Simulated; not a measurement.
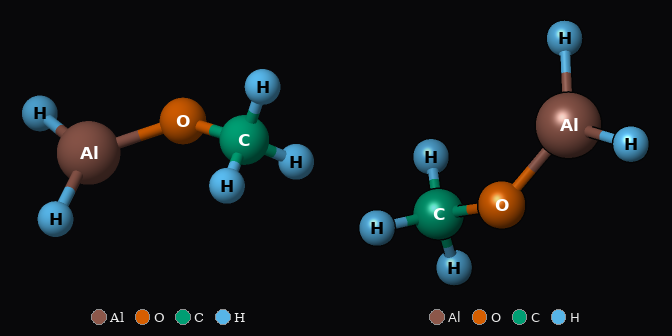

Both panels show the same species.

The geometry was computed by an optimisation with PBE0-D4/def2-TZVP.

Describe the molecule.

It has 8 atoms: 1 carbon, 5 hydrogen, 1 aluminium and 1 oxygen (CH₅AlO). This geometry has Cs symmetry. Coordination: 1 Al trigonal planar; 1 O bent; 1 C tetrahedral.

More results for the same structure follow; atom numbers are the same in all pictures, views and colours differ.

## Shape

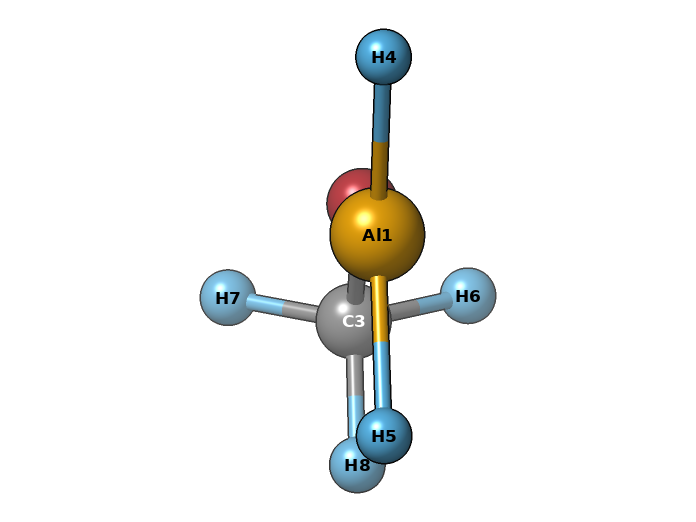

O2 lies behind Al1. The molecule seen nearly along the Al1–O2 bond, Al1 in front. Depth is shown by fading: the farther an atom, the more it takes the colour of the background.

**What is the torsion angle H4–Al1–O2–C3? The sign is positive where the front bond must turn clockwise to cover the back bond.**

180°, antiperiplanar (anti).

## Vibrations

Harmonic vibrations computed with RKS PBE0-D4/def2-TZVP at a stationary point of the same level.

**List the wavenumbers.**

18 modes: 116, 151, 206, 551, 611, 705, 789, 1177, 1190, 1227, 1484, 1493, 1501, 1926, 1962, 3001, 3066, 3082 cm⁻¹.

## Charges

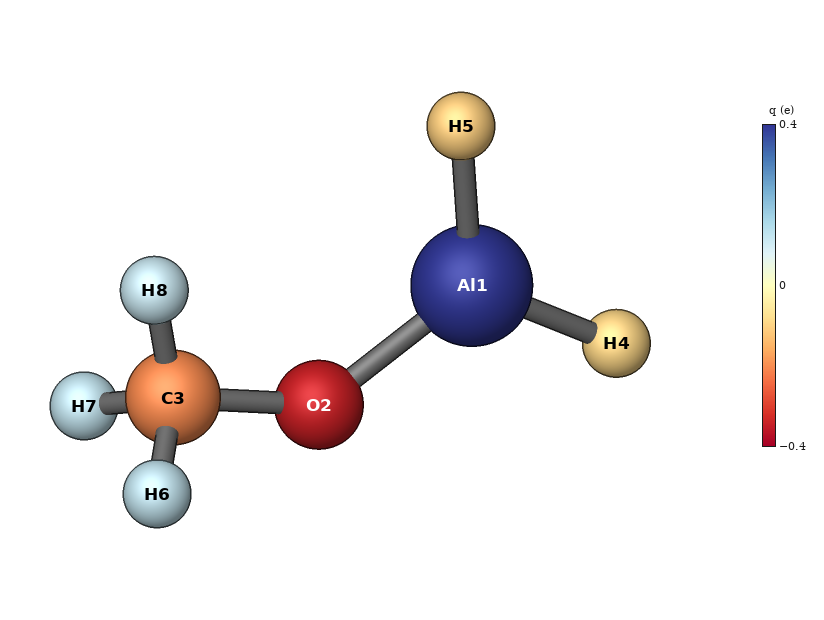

Atoms are coloured by their Mulliken charges. Method: RKS PBE0-D4/def2-TZVP.

**Which atom carries the highest charge (most positive or least negative)?**

Al1 (0.39 e).

**And the lowest?**

O2 (−0.34 e).

Give the Mulliken charges atom by atom.

| atom | value (e) |
| --- | --- |
| Al1 | 0.39 |
| O2 | −0.34 |
| C3 | −0.20 |
| H4 | −0.09 |
| H5 | −0.11 |
| H6 | 0.12 |
| H7 | 0.12 |
| H8 | 0.11 |

## Electronic properties

Properties computed with RKS r2SCAN0-D4/def2-TZVPP.

**Estimate the dispersion correction.**

−2.8 kJ/mol.

Mulliken values depend strongly on the basis set and can even reverse the polarity of a bond.

Wall time of the runs with 8 atoms in the input: r2SCAN0-D4/def2-TZVPP, 0.95 s; PBE0-D4/def2-TZVP relaxation, 6 s; PBE0-D4/def2-TZVP vibrational analysis, 20 s. They ran on 4 threads (processor not recorded). Each time covers all that its run computed. The program was a development build.
